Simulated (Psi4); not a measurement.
**C2H6O (ethanol) at TPSSh/cc-pVDZ**

What is the vertical ionisation energy of C2H6O (ethanol) at TPSSh/cc-pVDZ? 

The calculation is run with Psi4 1.11.

1 further run of the same task is left out (it didn't finish).

## Step 1: The system as given

The species is C2H6O (9 atoms), meant as a singlet with charge 0. As SMILES, `CCO`. Geometry: relaxed at PBE0-D4/def2-TZVP. This is one conformer, not always the lowest.

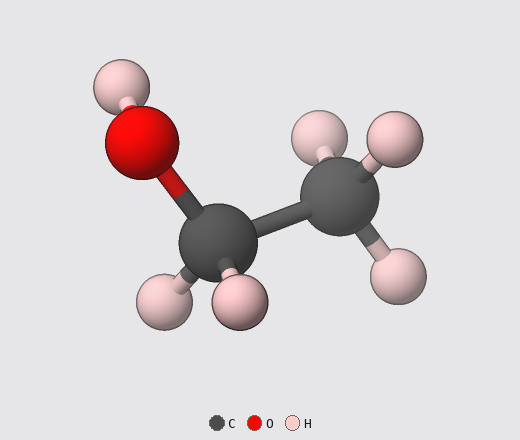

Viewed from a chosen angle; carbon dark grey, oxygen red, hydrogen pink.

## Step 2: Energy and gradient at TPSSh/cc-pVDZ

Input file calc.py:

```python
import psi4

psi4.set_memory('1600 MB')
psi4.set_num_threads(1)
psi4.core.set_output_file('c2h6o.out', False)

mol = psi4.geometry("""
0 1
C     -0.536400     0.571600    -0.468400
C      0.307400    -0.600000    -0.015300
O      1.205500    -0.261400     1.021600
H     -1.182000     0.285400    -1.302900
H      0.097600     1.400900    -0.789000
H     -1.181600     0.928100     0.340800
H      0.932300    -0.956600    -0.837500
H     -0.337800    -1.437600     0.285600
H      0.695000     0.069600     1.765000
symmetry c1
""")

psi4.set_options({
    'reference': 'rks',
    'puream': True,
    'e_convergence': 1e-09,
    'd_convergence': 1e-08,
    'scf_type': 'pk',
    'dft_radial_points': 99,
    'dft_spherical_points': 590,
})

energy_value, wavefunction = psi4.gradient("tpssh/cc-pVDZ", molecule=mol, return_wfn=True)
print('gradient / Eh bohr^-1')
print(energy_value.np.round(6))
print(f'energy = {wavefunction.energy():.10f} Eh')
```

Launch:

```sh
$ python calc.py
```

c2h6o.out:

```text
[...]
  Running in c1 symmetry.
[...]
  Nuclear repulsion =   81.967640095839926
[...]
  Multiplicity = 1
[...]
  Nalpha       = 13
  Nbeta        = 13
[...]
    Number of basis functions: 72
[...]
   @RKS iter   1:  -154.76184391499618   -2.23924e-01   1.06039e-02 DIIS/ADIIS
[...]
   @RKS iter  11:  -155.05058733431912   -4.26326e-13   2.01488e-09 DIIS
[...]
    Orbital Energies [Eh]
    ---------------------
    Doubly Occupied:
       1A    -19.049915     2A    -10.162276     3A    -10.115866
       4A     -0.989314     5A     -0.725669     6A     -0.601707
       7A     -0.476888     8A     -0.430080     9A     -0.409385
      10A     -0.360419    11A     -0.348767    12A     -0.298877
      13A     -0.240244
[...]
  @RKS Final Energy:  -155.05058733431912
   => Energetics <=
    Nuclear Repulsion Energy =             81.9676400958399256
    One-Electron Energy =                -372.1286677445114037
    Two-Electron Energy =                 154.7790074991980021
    DFT Exchange-Correlation Energy =     -19.6685671848456067
    Empirical Dispersion Energy =           0.0000000000000000
    VV10 Nonlocal Energy =                  0.0000000000000000
    Total Energy =                       -155.0505873343191183
[...]
 Multipole Moments:
 ------------------------------------------------------------------------------------
     Multipole            Electronic (a.u.)      Nuclear  (a.u.)        Total (a.u.)
 ------------------------------------------------------------------------------------
 L = 1.  Multiply by 2.5417464519 to convert [e a0] to [Debye]
 Dipole X            :          2.2322929           -2.8109399           -0.5786470
 Dipole Y            :         -0.6991682            0.7876083            0.0884400
 Dipole Z            :          1.7682111           -1.7214091            0.0468020
 Magnitude           :                                                    0.5872345
[...]
  -Total Gradient:
     Atom            X                  Y                   Z
    ------   -----------------  -----------------  -----------------
       1        0.000192595817     0.000479633074     0.001147786306
       2        0.002137169503    -0.000139975873    -0.001672039002
       3       -0.014195005612     0.001283063553     0.002643792424
       4        0.004151848107     0.001367029660     0.005081939887
       5       -0.003809082113    -0.005018540866     0.001610824902
       6        0.003754408725    -0.002122946234    -0.004890998795
       7       -0.003833032296     0.001966518348     0.004253906026
       8        0.004525113503     0.005302526602    -0.000937582401
       9        0.007070447592    -0.003115094840    -0.007237242875
[...]
```

Standard output:

```text
gradient / Eh bohr^-1
[[ 0.000193  0.00048   0.001148]
 [ 0.002137 -0.00014  -0.001672]
 [-0.014195  0.001283  0.002644]
 [ 0.004152  0.001367  0.005082]
 [-0.003809 -0.005019  0.001611]
 [ 0.003754 -0.002123 -0.004891]
 [-0.003833  0.001967  0.004254]
 [ 0.004525  0.005303 -0.000938]
 [ 0.00707  -0.003115 -0.007237]]
energy = -155.0505873343 Eh
```

Run time: 1.9 min. Hardware: 1 thread of Intel Xeon at 2.50GHz (Skylake/Cascade Lake), shared host; peak memory 1.1 GiB.

## Step 3: The doublet cation

Input file input.inp:

```
memory 1.6 GB

molecule molecule1 {
  1 2
  C     -0.536400     0.571600    -0.468400
  C      0.307400    -0.600000    -0.015300
  O      1.205500    -0.261400     1.021600
  H     -1.182000     0.285400    -1.302900
  H      0.097600     1.400900    -0.789000
  H     -1.181600     0.928100     0.340800
  H      0.932300    -0.956600    -0.837500
  H     -0.337800    -1.437600     0.285600
  H      0.695000     0.069600     1.765000
  symmetry c1
}

set {
  reference            uks
  puream               true
  e_convergence        1e-09
  d_convergence        1e-08
  scf_type             pk
  dft_radial_points    99
  dft_spherical_points 590
  maxiter              200
}

E, wfn = gradient("tpssh/cc-pVDZ", return_wfn=True)
oeprop(wfn, "LOWDIN_CHARGES", "MULLIKEN_CHARGES", "DIPOLE")
print_variables()
```

Launch:

```sh
$ psi4 -n 1 input.inp input.out
```

input.out (excerpt; [...] marks lines left out):

```text
[...]
  Running in c1 symmetry.
[...]
  Nuclear repulsion =   81.967640095839926
[...]
  Multiplicity = 2
[...]
  Nalpha       = 13
  Nbeta        = 12
[...]
    Number of basis functions: 72
[...]
   @UKS iter   1:  -154.50196161112362    3.59580e-02   7.99851e-03 ADIIS/DIIS
[...]
   @UKS iter  15:  -154.67960590347462   -1.56319e-12   4.37793e-09 DIIS
[...]
   @S^2 Observed:                7.536423834E-01
[...]
  @UKS Final Energy:  -154.67960590347462
   => Energetics <=
    Nuclear Repulsion Energy =             81.9676400958399256
    One-Electron Energy =                -364.2989939906151449
    Two-Electron Energy =                 146.9805311933509415
    DFT Exchange-Correlation Energy =     -19.3287832020503032
    Empirical Dispersion Energy =           0.0000000000000000
    VV10 Nonlocal Energy =                  0.0000000000000000
    Total Energy =                       -154.6796059034746236
[...]
  -Total Gradient:
     Atom            X                  Y                   Z
    ------   -----------------  -----------------  -----------------
       1        0.023874800184    -0.025496745957    -0.010617141952
       2       -0.044507051942     0.003786464907     0.020902418246
       3        0.003781835436     0.016883319531     0.030709921879
       4        0.000847870734     0.010892452735     0.002690210246
       5       -0.009542562161    -0.001082647329     0.000526441572
       6        0.005060516276    -0.003046471244    -0.002205317293
       7       -0.005462788675     0.004364301612    -0.000417911603
       8        0.012691339929     0.006455288900    -0.013341084205
       9        0.013250275910    -0.012753674126    -0.028246970365
[...]
 Multipole Moments:
 ------------------------------------------------------------------------------------
[...]
```

Wall time 3.9 min (1 thread of Intel Xeon at 2.50GHz (Skylake/Cascade Lake), shared host); peak memory 1.1 GiB.

## Step 4: Summary of results

At TPSSh/cc-pVDZ:

```
                                          quantity          value
                       singlet C2H6O: total energy  -155.05059 Eh
                      singlet C2H6O: dipole moment         1.49 D
                        singlet C2H6O: HOMO energy       -6.54 eV
                        singlet C2H6O: LUMO energy        1.56 eV
                      singlet C2H6O: HOMO–LUMO gap        8.10 eV
           singlet C2H6O: largest force on an atom     0.745 eV/Å
                      doublet cation: total energy  -154.67961 Eh
doublet cation: HOMO energy (highest over α and β)      -15.64 eV
 doublet cation: LUMO energy (lowest over α and β)      -13.53 eV
                              doublet cation: ⟨S²⟩          0.754
          doublet cation: largest force on an atom     2.536 eV/Å
vertical ionisation energy (to the doublet cation)      10.095 eV
```

The vertical ionisation energy comes to 10.09 eV (974 kJ/mol). The largest force (singlet C2H6O) is 0.75 eV/Å: the shape isn't a stationary point for this species at this level. The negative HOMO energy of the first species, 6.54 eV, lies 3.56 eV below that difference.
